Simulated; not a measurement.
# Run report: WH₃Cl₄F, molecular dynamics (part 1 of 5)

- system: WH₃Cl₄F
- method: RKS PBE0/def2-SVP

It belongs to a series of runs on one base structure; here: dynamics from the highest image of the converged band. Figures and captions count atoms from 1; the log counts them from 0 in places.

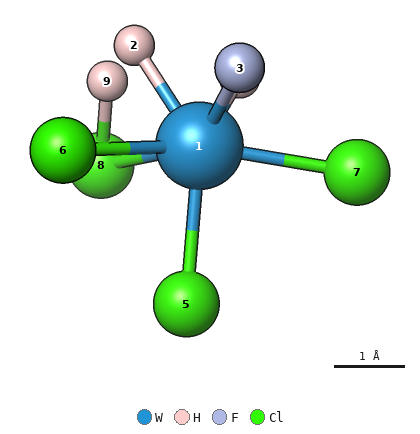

*The starting structure (ball-and-stick view, seen at a tilt; atoms are numbered from 1 in the order of the input). Sticks mark near contacts.*

## Key numbers

| quantity | value |
| --- | --- |
| outcome | finished |
| mean temperature over the second half | 784 K |
| trajectory | 169 steps, 84.5 fs |
| ensemble | nve |
| temperature in the input | 100.0 K |
| time step | 0.5 fs |
| potential energy (last step) | −54648.6504 eV |
| mean-field energy (last step) | −54648.6504 eV |
| largest force (length of the vector) (last step) | 1.240 eV/Å |
| hardware | 4 threads of Arm Neoverse V2, 24 GiB of memory available, shared host |
| wall time | 10 min (CPU time 39 min) |
| peak memory | 0.4 GiB |

## Remarks

So short a trajectory is not equilibrated.

## Input
```yaml
crystal:
  periodic: [false, false, false]
  atoms:
    - { symbol: W, position_ang: [-0.238902, -0.034933, -0.072486] }
    - { symbol: H, position_ang: [0.344704, 0.475285, 1.532906] }
    - { symbol: F, position_ang: [1.511916, -0.602761, -0.21365] }
    - { symbol: H, position_ang: [0.186398, 1.564246, 0.139993] }
    - { symbol: Cl, position_ang: [-2.18691, -0.755482, -1.054439] }
    - { symbol: Cl, position_ang: [-0.44094, -1.907936, 1.344888] }
    - { symbol: Cl, position_ang: [0.210923, 0.908164, -2.148214] }
    - { symbol: Cl, position_ang: [-2.025665, 1.198704, 1.343068] }
    - { symbol: H, position_ang: [-0.592924, 0.849513, 1.732035] }
basis:
  gaussian: { orbitals: def2-SVP }
hamiltonian:
  xc: pbe0
md:
  timestep: 0.5
  n_steps: 169
  ensemble: nve
  temperature: 100.0
  initial_velocities: maxwell_boltzmann
  seed: 11230
```

Command:
```bash
dft run input.yaml --threads 4 --pin off --max-ram 5120MiB --backend cpu --events-out ev --progress --plain --runs-dir out
```

## Output
```
Engine: dft, aarch64-unknown-linux-gnu
Functional definition: PBE0
  parameter a = 0.25
  parameter kappa = 0.804
  parameter beta = 0.06672455060314922
  exchange = (1 - a)*pbe_x(kappa = kappa, mu = beta*pi^2/3) + a*exact_x
  correlation = pbe_c(beta = beta)
1345 factors; integrals over basis functions are off by at most 3.6e-4 eV
mean field evaluation 1: about -54643.1880 eV, gradient 4.6e1 eV
mean field evaluation 2: about -54594.7358 eV, gradient 1.7e2 eV
mean field evaluation 4: about -54647.6996 eV, gradient 4.2e0 eV
mean field evaluation 8: about -54647.8445 eV, gradient 5.1e-1 eV
mean field evaluation 16: about -54647.8453 eV, gradient 2.1e-4 eV
mean field -54647.84525914 eV, -2008.2712716336 hartree, gradient 2.7e-5 eV, S^2 0.000000; 0 other end points of the search recorded, 0 dependent functions left out
the calculation of the forces begins
reference -54647.84531063 eV, -2008.2712735257 hartree; 47, 47 occupied and 86, 86 virtual orbitals, 1345 factors
md step     0: t =     0.00 fs  T =   100.0 K  F+E_penalty+E_count = -54647.84525914 eV  E_kin = 0.090482 eV  conserved = -54647.75477714 eV  (33 SCF iters)
these checks for a lower state are left out or cut short: starts, cluster_reference, orbital_swaps, neighbouring_geometries, increment
1345 factors; integrals over basis functions are off by at most 3.9e-4 eV
mean field -54647.84457273 eV, -2008.2712464083 hartree, gradient 1.6e-5 eV, S^2 0.000000; 0 other end points of the search recorded, 0 dependent functions left out
the calculation of the forces begins
reference -54647.84462422 eV, -2008.2712483005 hartree; 47, 47 occupied and 86, 86 virtual orbitals, 1345 factors
md step     1: t =     0.50 fs  T =    99.2 K  F+E_penalty+E_count = -54647.84457273 eV  E_kin = 0.089798 eV  conserved = -54647.75477511 eV  (38 SCF iters)
[... from here on the SCF iterations and repeated set-up lines of each step are left out, up to the last step ...]
md step     2: t =     1.00 fs  T =    96.9 K  F+E_penalty+E_count = -54647.84245795 eV  E_kin = 0.087693 eV  conserved = -54647.75476475 eV  (38 SCF iters)
md step     3: t =     1.50 fs  T =    93.2 K  F+E_penalty+E_count = -54647.83908768 eV  E_kin = 0.084341 eV  conserved = -54647.75474699 eV  (38 SCF iters)
md step     4: t =     2.00 fs  T =    88.4 K  F+E_penalty+E_count = -54647.83475089 eV  E_kin = 0.080027 eV  conserved = -54647.75472380 eV  (38 SCF iters)
md step     5: t =     2.50 fs  T =    83.0 K  F+E_penalty+E_count = -54647.82982097 eV  E_kin = 0.075123 eV  conserved = -54647.75469795 eV  (38 SCF iters)
md step     6: t =     3.00 fs  T =    77.4 K  F+E_penalty+E_count = -54647.82471095 eV  E_kin = 0.070038 eV  conserved = -54647.75467281 eV  (39 SCF iters)
md step     7: t =     3.50 fs  T =    72.0 K  F+E_penalty+E_count = -54647.81982181 eV  E_kin = 0.065170 eV  conserved = -54647.75465150 eV  (38 SCF iters)
md step     8: t =     4.00 fs  T =    67.3 K  F+E_penalty+E_count = -54647.81549318 eV  E_kin = 0.060857 eV  conserved = -54647.75463640 eV  (38 SCF iters)
md step     9: t =     4.50 fs  T =    63.4 K  F+E_penalty+E_count = -54647.81196508 eV  E_kin = 0.057336 eV  conserved = -54647.75462877 eV  (40 SCF iters)
md step    10: t =     5.00 fs  T =    60.5 K  F+E_penalty+E_count = -54647.80935767 eV  E_kin = 0.054729 eV  conserved = -54647.75462878 eV  (40 SCF iters)
md step    11: t =     5.50 fs  T =    58.6 K  F+E_penalty+E_count = -54647.80767113 eV  E_kin = 0.053036 eV  conserved = -54647.75463504 eV  (39 SCF iters)
md step    12: t =     6.00 fs  T =    57.6 K  F+E_penalty+E_count = -54647.80680628 eV  E_kin = 0.052161 eV  conserved = -54647.75464528 eV  (40 SCF iters)
md step    13: t =     6.50 fs  T =    57.4 K  F+E_penalty+E_count = -54647.80659957 eV  E_kin = 0.051943 eV  conserved = -54647.75465691 eV  (38 SCF iters)
md step    14: t =     7.00 fs  T =    57.7 K  F+E_penalty+E_count = -54647.80686482 eV  E_kin = 0.052197 eV  conserved = -54647.75466736 eV  (38 SCF iters)
md step    15: t =     7.50 fs  T =    58.3 K  F+E_penalty+E_count = -54647.80743386 eV  E_kin = 0.052759 eV  conserved = -54647.75467462 eV  (38 SCF iters)
md step    16: t =     8.00 fs  T =    59.1 K  F+E_penalty+E_count = -54647.80818864 eV  E_kin = 0.053511 eV  conserved = -54647.75467759 eV  (37 SCF iters)
md step    17: t =     8.50 fs  T =    60.1 K  F+E_penalty+E_count = -54647.80907980 eV  E_kin = 0.054404 eV  conserved = -54647.75467584 eV  (34 SCF iters)
md step    18: t =     9.00 fs  T =    61.3 K  F+E_penalty+E_count = -54647.81013145 eV  E_kin = 0.055461 eV  conserved = -54647.75467008 eV  (38 SCF iters)
md step    19: t =     9.50 fs  T =    62.7 K  F+E_penalty+E_count = -54647.81143136 eV  E_kin = 0.056770 eV  conserved = -54647.75466157 eV  (38 SCF iters)
md step    20: t =    10.00 fs  T =    64.6 K  F+E_penalty+E_count = -54647.81311107 eV  E_kin = 0.058459 eV  conserved = -54647.75465200 eV  (38 SCF iters)
md step    21: t =    10.50 fs  T =    67.1 K  F+E_penalty+E_count = -54647.81531934 eV  E_kin = 0.060676 eV  conserved = -54647.75464314 eV  (39 SCF iters)
md step    22: t =    11.00 fs  T =    70.2 K  F+E_penalty+E_count = -54647.81819341 eV  E_kin = 0.063557 eV  conserved = -54647.75463677 eV  (39 SCF iters)
md step    23: t =    11.50 fs  T =    74.3 K  F+E_penalty+E_count = -54647.82183130 eV  E_kin = 0.067197 eV  conserved = -54647.75463428 eV  (38 SCF iters)
md step    24: t =    12.00 fs  T =    79.2 K  F+E_penalty+E_count = -54647.82626865 eV  E_kin = 0.071632 eV  conserved = -54647.75463687 eV  (38 SCF iters)
md step    25: t =    12.50 fs  T =    84.9 K  F+E_penalty+E_count = -54647.83146109 eV  E_kin = 0.076816 eV  conserved = -54647.75464494 eV  (38 SCF iters)
md step    26: t =    13.00 fs  T =    91.3 K  F+E_penalty+E_count = -54647.83727588 eV  E_kin = 0.082617 eV  conserved = -54647.75465902 eV  (38 SCF iters)
md step    27: t =    13.50 fs  T =    98.2 K  F+E_penalty+E_count = -54647.84349031 eV  E_kin = 0.088812 eV  conserved = -54647.75467848 eV  (38 SCF iters)
md step    28: t =    14.00 fs  T =   105.1 K  F+E_penalty+E_count = -54647.84980309 eV  E_kin = 0.095101 eV  conserved = -54647.75470226 eV  (39 SCF iters)
md step    29: t =    14.50 fs  T =   111.8 K  F+E_penalty+E_count = -54647.85585617 eV  E_kin = 0.101129 eV  conserved = -54647.75472748 eV  (38 SCF iters)
md step    30: t =    15.00 fs  T =   117.7 K  F+E_penalty+E_count = -54647.86127545 eV  E_kin = 0.106524 eV  conserved = -54647.75475105 eV  (38 SCF iters)
md step    31: t =    15.50 fs  T =   122.6 K  F+E_penalty+E_count = -54647.86572629 eV  E_kin = 0.110958 eV  conserved = -54647.75476825 eV  (38 SCF iters)
md step    32: t =    16.00 fs  T =   126.2 K  F+E_penalty+E_count = -54647.86898824 eV  E_kin = 0.114215 eV  conserved = -54647.75477359 eV  (38 SCF iters)
md step    33: t =    16.50 fs  T =   128.5 K  F+E_penalty+E_count = -54647.87103794 eV  E_kin = 0.116276 eV  conserved = -54647.75476176 eV  (38 SCF iters)
md step    34: t =    17.00 fs  T =   129.7 K  F+E_penalty+E_count = -54647.87212161 eV  E_kin = 0.117390 eV  conserved = -54647.75473132 eV  (38 SCF iters)
md step    35: t =    17.50 fs  T =   130.5 K  F+E_penalty+E_count = -54647.87277624 eV  E_kin = 0.118091 eV  conserved = -54647.75468529 eV  (34 SCF iters)
md step    36: t =    18.00 fs  T =   131.7 K  F+E_penalty+E_count = -54647.87376819 eV  E_kin = 0.119134 eV  conserved = -54647.75463468 eV  (38 SCF iters)
md step    37: t =    18.50 fs  T =   134.1 K  F+E_penalty+E_count = -54647.87592157 eV  E_kin = 0.121328 eV  conserved = -54647.75459381 eV  (38 SCF iters)
md step    38: t =    19.00 fs  T =   138.5 K  F+E_penalty+E_count = -54647.87988065 eV  E_kin = 0.125302 eV  conserved = -54647.75457868 eV  (38 SCF iters)
md step    39: t =    19.50 fs  T =   145.1 K  F+E_penalty+E_count = -54647.88588167 eV  E_kin = 0.131286 eV  conserved = -54647.75459595 eV  (38 SCF iters)
md step    40: t =    20.00 fs  T =   153.6 K  F+E_penalty+E_count = -54647.89365795 eV  E_kin = 0.139019 eV  conserved = -54647.75463896 eV  (39 SCF iters)
md step    41: t =    20.50 fs  T =   163.4 K  F+E_penalty+E_count = -54647.90253907 eV  E_kin = 0.147847 eV  conserved = -54647.75469159 eV  (38 SCF iters)
md step    42: t =    21.00 fs  T =   173.5 K  F+E_penalty+E_count = -54647.91170671 eV  E_kin = 0.156973 eV  conserved = -54647.75473404 eV  (38 SCF iters)
md step    43: t =    21.50 fs  T =   183.2 K  F+E_penalty+E_count = -54647.92049966 eV  E_kin = 0.165748 eV  conserved = -54647.75475187 eV  (38 SCF iters)
md step    44: t =    22.00 fs  T =   192.2 K  F+E_penalty+E_count = -54647.92863901 eV  E_kin = 0.173898 eV  conserved = -54647.75474063 eV  (38 SCF iters)
md step    45: t =    22.50 fs  T =   200.7 K  F+E_penalty+E_count = -54647.93630105 eV  E_kin = 0.181595 eV  conserved = -54647.75470600 eV  (39 SCF iters)
md step    46: t =    23.00 fs  T =   209.3 K  F+E_penalty+E_count = -54647.94403370 eV  E_kin = 0.189374 eV  conserved = -54647.75465978 eV  (38 SCF iters)
md step    47: t =    23.50 fs  T =   218.8 K  F+E_penalty+E_count = -54647.95256516 eV  E_kin = 0.197947 eV  conserved = -54647.75461770 eV  (38 SCF iters)
md step    48: t =    24.00 fs  T =   229.8 K  F+E_penalty+E_count = -54647.96256020 eV  E_kin = 0.207966 eV  conserved = -54647.75459434 eV  (38 SCF iters)
md step    49: t =    24.50 fs  T =   242.9 K  F+E_penalty+E_count = -54647.97438808 eV  E_kin = 0.219787 eV  conserved = -54647.75460079 eV  (39 SCF iters)
md step    50: t =    25.00 fs  T =   257.9 K  F+E_penalty+E_count = -54647.98795417 eV  E_kin = 0.233313 eV  conserved = -54647.75464080 eV  (39 SCF iters)
md step    51: t =    25.50 fs  T =   274.0 K  F+E_penalty+E_count = -54648.00265407 eV  E_kin = 0.247947 eV  conserved = -54647.75470660 eV  (39 SCF iters)
md step    52: t =    26.00 fs  T =   290.4 K  F+E_penalty+E_count = -54648.01750818 eV  E_kin = 0.262732 eV  conserved = -54647.75477622 eV  (39 SCF iters)
md step    53: t =    26.50 fs  T =   305.8 K  F+E_penalty+E_count = -54648.03150565 eV  E_kin = 0.276687 eV  conserved = -54647.75481868 eV  (35 SCF iters)
md step    54: t =    27.00 fs  T =   319.7 K  F+E_penalty+E_count = -54648.04408539 eV  E_kin = 0.289280 eV  conserved = -54647.75480510 eV  (37 SCF iters)
md step    55: t =    27.50 fs  T =   332.5 K  F+E_penalty+E_count = -54648.05554636 eV  E_kin = 0.300814 eV  conserved = -54647.75473195 eV  (38 SCF iters)
md step    56: t =    28.00 fs  T =   345.3 K  F+E_penalty+E_count = -54648.06705877 eV  E_kin = 0.312421 eV  conserved = -54647.75463741 eV  (36 SCF iters)
md step    57: t =    28.50 fs  T =   359.7 K  F+E_penalty+E_count = -54648.08007128 eV  E_kin = 0.325485 eV  conserved = -54647.75458585 eV  (36 SCF iters)
md step    58: t =    29.00 fs  T =   376.6 K  F+E_penalty+E_count = -54648.09534638 eV  E_kin = 0.340722 eV  conserved = -54647.75462437 eV  (36 SCF iters)
md step    59: t =    29.50 fs  T =   395.1 K  F+E_penalty+E_count = -54648.11227991 eV  E_kin = 0.357538 eV  conserved = -54647.75474207 eV  (36 SCF iters)
md step    60: t =    30.00 fs  T =   413.6 K  F+E_penalty+E_count = -54648.12908610 eV  E_kin = 0.374212 eV  conserved = -54647.75487401 eV  (37 SCF iters)
md step    61: t =    30.50 fs  T =   429.7 K  F+E_penalty+E_count = -54648.14377066 eV  E_kin = 0.388821 eV  conserved = -54647.75494919 eV  (37 SCF iters)
md step    62: t =    31.00 fs  T =   442.4 K  F+E_penalty+E_count = -54648.15520253 eV  E_kin = 0.400267 eV  conserved = -54647.75493569 eV  (37 SCF iters)
md step    63: t =    31.50 fs  T =   451.8 K  F+E_penalty+E_count = -54648.16361893 eV  E_kin = 0.408770 eV  conserved = -54647.75484901 eV  (37 SCF iters)
md step    64: t =    32.00 fs  T =   459.4 K  F+E_penalty+E_count = -54648.17039936 eV  E_kin = 0.415665 eV  conserved = -54647.75473448 eV  (37 SCF iters)
md step    65: t =    32.50 fs  T =   467.2 K  F+E_penalty+E_count = -54648.17736829 eV  E_kin = 0.422727 eV  conserved = -54647.75464086 eV  (36 SCF iters)
md step    66: t =    33.00 fs  T =   476.8 K  F+E_penalty+E_count = -54648.18601422 eV  E_kin = 0.431409 eV  conserved = -54647.75460482 eV  (36 SCF iters)
md step    67: t =    33.50 fs  T =   488.8 K  F+E_penalty+E_count = -54648.19690618 eV  E_kin = 0.442266 eV  conserved = -54647.75463974 eV  (37 SCF iters)
md step    68: t =    34.00 fs  T =   502.6 K  F+E_penalty+E_count = -54648.20947953 eV  E_kin = 0.454747 eV  conserved = -54647.75473215 eV  (36 SCF iters)
md step    69: t =    34.50 fs  T =   516.6 K  F+E_penalty+E_count = -54648.22226733 eV  E_kin = 0.467428 eV  conserved = -54647.75483953 eV  (37 SCF iters)
md step    70: t =    35.00 fs  T =   529.0 K  F+E_penalty+E_count = -54648.23357592 eV  E_kin = 0.478674 eV  conserved = -54647.75490195 eV  (37 SCF iters)
md step    71: t =    35.50 fs  T =   538.8 K  F+E_penalty+E_count = -54648.24241232 eV  E_kin = 0.487541 eV  conserved = -54647.75487088 eV  (37 SCF iters)
md step    72: t =    36.00 fs  T =   546.5 K  F+E_penalty+E_count = -54648.24920574 eV  E_kin = 0.494456 eV  conserved = -54647.75474945 eV  (37 SCF iters)
md step    73: t =    36.50 fs  T =   553.8 K  F+E_penalty+E_count = -54648.25572705 eV  E_kin = 0.501115 eV  conserved = -54647.75461209 eV  (34 SCF iters)
md step    74: t =    37.00 fs  T =   563.0 K  F+E_penalty+E_count = -54648.26396917 eV  E_kin = 0.509407 eV  conserved = -54647.75456231 eV  (37 SCF iters)
md step    75: t =    37.50 fs  T =   574.7 K  F+E_penalty+E_count = -54648.27463602 eV  E_kin = 0.519989 eV  conserved = -54647.75464739 eV  (38 SCF iters)
md step    76: t =    38.00 fs  T =   587.6 K  F+E_penalty+E_count = -54648.28647300 eV  E_kin = 0.531661 eV  conserved = -54647.75481194 eV  (38 SCF iters)
md step    77: t =    38.50 fs  T =   599.2 K  F+E_penalty+E_count = -54648.29708327 eV  E_kin = 0.542137 eV  conserved = -54647.75494582 eV  (37 SCF iters)
md step    78: t =    39.00 fs  T =   607.4 K  F+E_penalty+E_count = -54648.30455140 eV  E_kin = 0.549580 eV  conserved = -54647.75497135 eV  (37 SCF iters)
md step    79: t =    39.50 fs  T =   612.0 K  F+E_penalty+E_count = -54648.30860812 eV  E_kin = 0.553721 eV  conserved = -54647.75488701 eV  (38 SCF iters)
md step    80: t =    40.00 fs  T =   614.4 K  F+E_penalty+E_count = -54648.31066842 eV  E_kin = 0.555919 eV  conserved = -54647.75474896 eV  (37 SCF iters)
md step    81: t =    40.50 fs  T =   617.1 K  F+E_penalty+E_count = -54648.31297933 eV  E_kin = 0.558352 eV  conserved = -54647.75462717 eV  (38 SCF iters)
md step    82: t =    41.00 fs  T =   622.2 K  F+E_penalty+E_count = -54648.31751037 eV  E_kin = 0.562935 eV  conserved = -54647.75457525 eV  (37 SCF iters)
md step    83: t =    41.50 fs  T =   630.5 K  F+E_penalty+E_count = -54648.32509352 eV  E_kin = 0.570479 eV  conserved = -54647.75461476 eV  (37 SCF iters)
md step    84: t =    42.00 fs  T =   641.4 K  F+E_penalty+E_count = -54648.33508019 eV  E_kin = 0.580351 eV  conserved = -54647.75472912 eV  (37 SCF iters)
md step    85: t =    42.50 fs  T =   652.9 K  F+E_penalty+E_count = -54648.34561276 eV  E_kin = 0.590748 eV  conserved = -54647.75486519 eV  (37 SCF iters)
md step    86: t =    43.00 fs  T =   662.6 K  F+E_penalty+E_count = -54648.35447775 eV  E_kin = 0.599531 eV  conserved = -54647.75494704 eV  (37 SCF iters)
md step    87: t =    43.50 fs  T =   669.1 K  F+E_penalty+E_count = -54648.36029202 eV  E_kin = 0.605379 eV  conserved = -54647.75491311 eV  (37 SCF iters)
md step    88: t =    44.00 fs  T =   672.7 K  F+E_penalty+E_count = -54648.36343236 eV  E_kin = 0.608665 eV  conserved = -54647.75476739 eV  (37 SCF iters)
md step    89: t =    44.50 fs  T =   675.6 K  F+E_penalty+E_count = -54648.36594572 eV  E_kin = 0.611341 eV  conserved = -54647.75460478 eV  (37 SCF iters)
md step    90: t =    45.00 fs  T =   680.4 K  F+E_penalty+E_count = -54648.37014665 eV  E_kin = 0.615595 eV  conserved = -54647.75455129 eV  (37 SCF iters)
md step    91: t =    45.50 fs  T =   687.6 K  F+E_penalty+E_count = -54648.37678503 eV  E_kin = 0.622129 eV  conserved = -54647.75465591 eV  (38 SCF iters)
md step    92: t =    46.00 fs  T =   695.7 K  F+E_penalty+E_count = -54648.38435332 eV  E_kin = 0.629513 eV  conserved = -54647.75484074 eV  (35 SCF iters)
md step    93: t =    46.50 fs  T =   702.1 K  F+E_penalty+E_count = -54648.39021768 eV  E_kin = 0.635246 eV  conserved = -54647.75497164 eV  (37 SCF iters)
md step    94: t =    47.00 fs  T =   704.7 K  F+E_penalty+E_count = -54648.39256277 eV  E_kin = 0.637592 eV  conserved = -54647.75497072 eV  (37 SCF iters)
md step    95: t =    47.50 fs  T =   703.7 K  F+E_penalty+E_count = -54648.39156706 eV  E_kin = 0.636713 eV  conserved = -54647.75485377 eV  (37 SCF iters)
md step    96: t =    48.00 fs  T =   701.2 K  F+E_penalty+E_count = -54648.38918240 eV  E_kin = 0.634487 eV  conserved = -54647.75469582 eV  (36 SCF iters)
md step    97: t =    48.50 fs  T =   700.0 K  F+E_penalty+E_count = -54648.38797908 eV  E_kin = 0.633400 eV  conserved = -54647.75457885 eV  (36 SCF iters)
md step    98: t =    49.00 fs  T =   702.1 K  F+E_penalty+E_count = -54648.38985651 eV  E_kin = 0.635301 eV  conserved = -54647.75455527 eV  (36 SCF iters)
md step    99: t =    49.50 fs  T =   707.9 K  F+E_penalty+E_count = -54648.39519684 eV  E_kin = 0.640562 eV  conserved = -54647.75463458 eV  (36 SCF iters)
md step   100: t =    50.00 fs  T =   716.1 K  F+E_penalty+E_count = -54648.40271677 eV  E_kin = 0.647937 eV  conserved = -54647.75477985 eV  (37 SCF iters)
md step   101: t =    50.50 fs  T =   724.1 K  F+E_penalty+E_count = -54648.41007308 eV  E_kin = 0.655159 eV  conserved = -54647.75491431 eV  (37 SCF iters)
```
